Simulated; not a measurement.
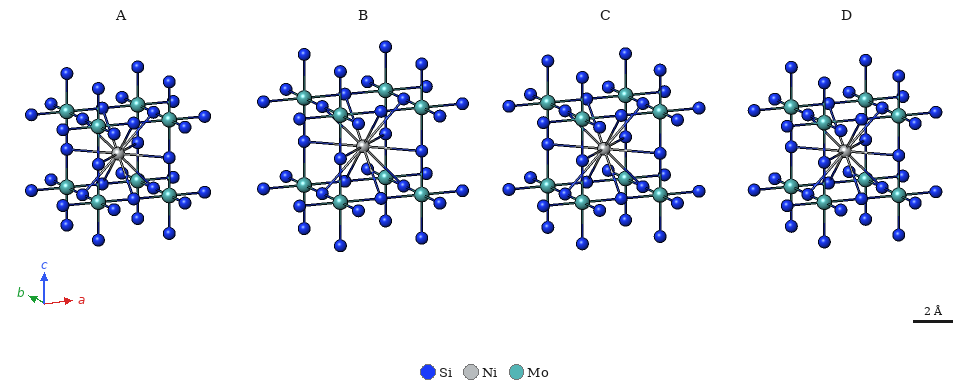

4 geometries from one relaxation of crystalline Si₃NiMo (a generated structure, set up in Pm-3m) (coarse preliminary run), in shuffled order. The picture is a ball-and-stick view of the cell of the calculation, seen slightly off an axis.

These are results of DFT PBE, scalar-relativistic, plane waves, PAW, not measurements. (plane-wave cutoff 420 eV; k-point mesh 4 × 4 × 4; occupations gaussian; smearing width 0.1 eV; collinear spin; cell and atoms relaxed; force threshold 0.04 eV/Å; at most 70 steps)

**Order the frames from highest to lowest energy.**

A, D, C, B. They are steps 0, 1, 2, 7, at +1150 meV per atom, +463 meV per atom, +113 meV per atom relative to the last. After 5 accepted moves (7 points after the start) the energy has fallen by 1150 meV per atom. All forces vanish by symmetry, so only the cell relaxes. Pressure: 72.83 GPa at the start and 0.28 GPa at the end. At 2 points the geometry stayed and the basis and grid were re-selected for the new cell (energy shift of 20.6 meV per atom at most each time). The atoms keep their places relative to the cell (all moves are under 0.005 Å). Cell: a = b = c 4.056 → 4.658 Å (+14.9 %). Volume +51.5 %. Among the contacts that change: Si–Si 2.868 → 3.294 Å, Ni–Si 2.868 → 3.294 Å, Mo–Si 2.028 → 2.329 Å. The space group stays Pm-3m (No. 221). The program noted that the starting moments weren't kept. The run may lie on a higher electronic state than the lowest, so the end point isn't shown to be the ground-state structure.

Limits of the set-up: the k-point mesh may be coarse for a cell with partly filled bands.

The PBE cell relaxation behind this (5 atoms in its input) took 49 s on one thread of Arm Neoverse V1, with a peak memory of 0.39 GiB. Command: `dft run input.yaml --threads 1 --pin off --max-ram 2560MiB --backend cpu --events-out ev --progress --plain --runs-dir out`. The host was shared, and the program was a development build.
